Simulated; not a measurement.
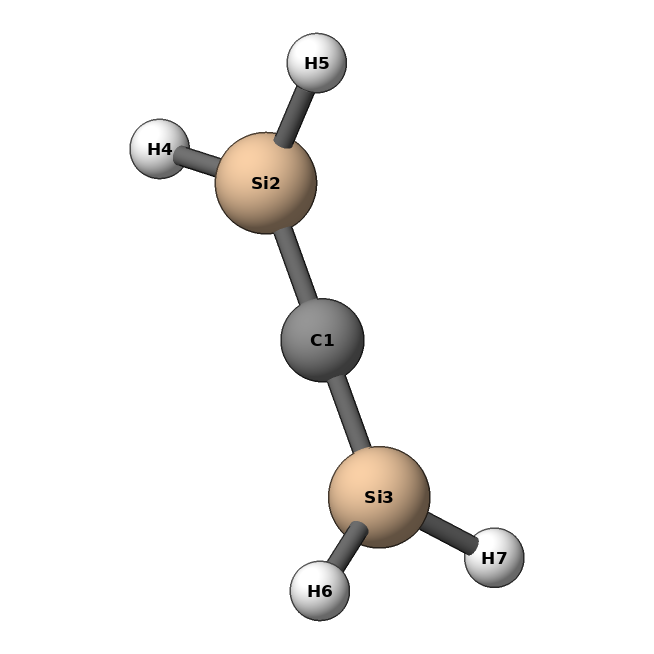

The questions are on Mulliken charges. The computed structure is the end point of a PBE0-D4/def2-TZVP optimisation. No frequency run is at hand to confirm it as a minimum. Level of theory: RKS PBE0-D4/def2-TZVP.

List the Mulliken charges.

```csv
atom,value (e)
C1,−0.32
Si2,0.15
Si3,0.15
H4,0.00
H5,0.00
H6,0.00
H7,0.00
```

Mulliken values depend strongly on the basis set and can even reverse the polarity of a bond.

The PBE0-D4/def2-TZVP run behind this (7 atoms in its input) took 11 s of wall time on 2 threads of Arm Neoverse V2. The host was shared with other jobs. The program was a development build.
